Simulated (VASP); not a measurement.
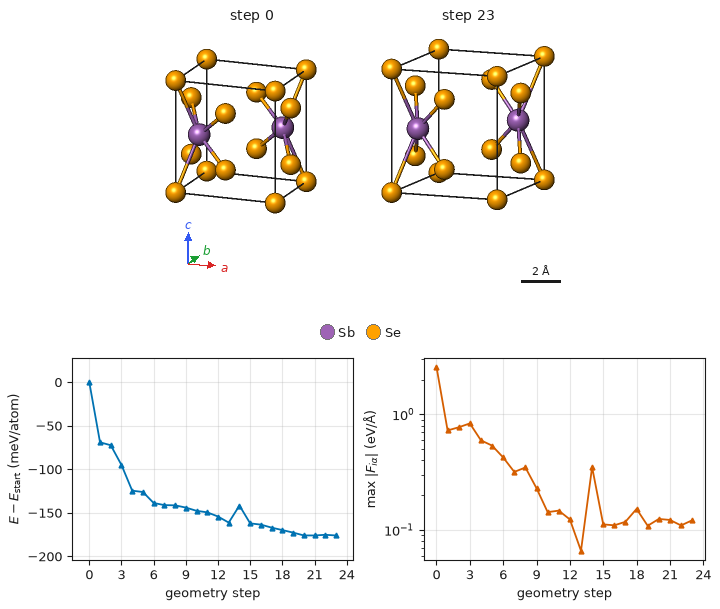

First and last geometry of a relaxation of a crystal of Sb$_{2}$Se$_{5}$ (a generated structure, set up in Cmmm), with the history of the run. A ball-and-stick model of the cell of the calculation, seen slightly off an axis.

The run lets cell and atoms move.

Level of theory: Kohn-Sham DFT of a periodic cell, PBE, VASP PAW PBE potentials, recommended in VASP.

Input file:
```
SYSTEM = Sb2Se5
PREC     = Normal         ! precision mode
ENCUT    = 520            ! plane-wave cutoff, eV
EDIFF    = 1E-4           ! SCF threshold, eV
ISMEAR   = 0              ! smearing method
SIGMA    = 0.15           ! smearing width, eV
LREAL    = .FALSE.        ! projectors in reciprocal space
LASPH    = .TRUE.         ! aspherical terms in the spheres
NELM     = 60             ! most SCF steps
ALGO     = Fast           ! electronic algorithm
ISIF     = 3              ! what is computed and relaxed
LWAVE    = .FALSE.        ! write WAVECAR
LCHARG   = .FALSE.        ! write CHGCAR
GGA      = PE             ! functional
IBRION   = 2              ! ionic algorithm
NSW      = 24             ! ionic steps
EDIFFG   = -0.08          ! ionic threshold
```

Launched with:
```bash
cat potpaw_PBE.64/Sb/POTCAR potpaw_PBE.64/Se/POTCAR > POTCAR
mpirun -np 1 vasp_std > vasp.out
```

> Read the history and describe the run.

The relaxation stopped without meeting its thresholds, so the last structure isn't shown to be converged. The largest moves relative to the cell, 0.20 Å, are those of Se atoms. By element the largest moves are Se 0.20 Å, Sb 0.07 Å. Cell: a = b 5.804 → 5.739 Å (−1.1 %), c 5.865 → 6.465 Å (+10.2 %), γ 102.4° → 84.4°. Volume +9.8 %. Among the contacts that change: Se–Se 2.961 → 3.670 Å, Sb–Se 3.211 → 3.548 Å, Sb–Sb 2.615 → 2.925 Å, Se–Se 2.903 → 2.795 Å. Among the angles between lasting bonds that change: Se–Sb–Se 110.6° → 89.3°, Se–Sb–Se 65.1° → 84.0°, Sb–Se–Sb 114.9° → 96.0°. The space group stays Cmmm (No. 65). The energy falls by 176 meV per atom in 23 geometry steps. The largest force component goes from 2.6 to 0.12 eV/Å. Pressure: 4.30 GPa at the start and 0.09 GPa at the end. It ran on 1 thread of Intel(R) Xeon(R) 6975P-C (Granite Rapids), with other jobs on the host.

The PBE cell relaxation behind this (7 atoms in its input) lasted 2.5 min of wall time on one MPI rank of Intel Xeon 6975P-C (Granite Rapids). The machine was shared with other jobs.
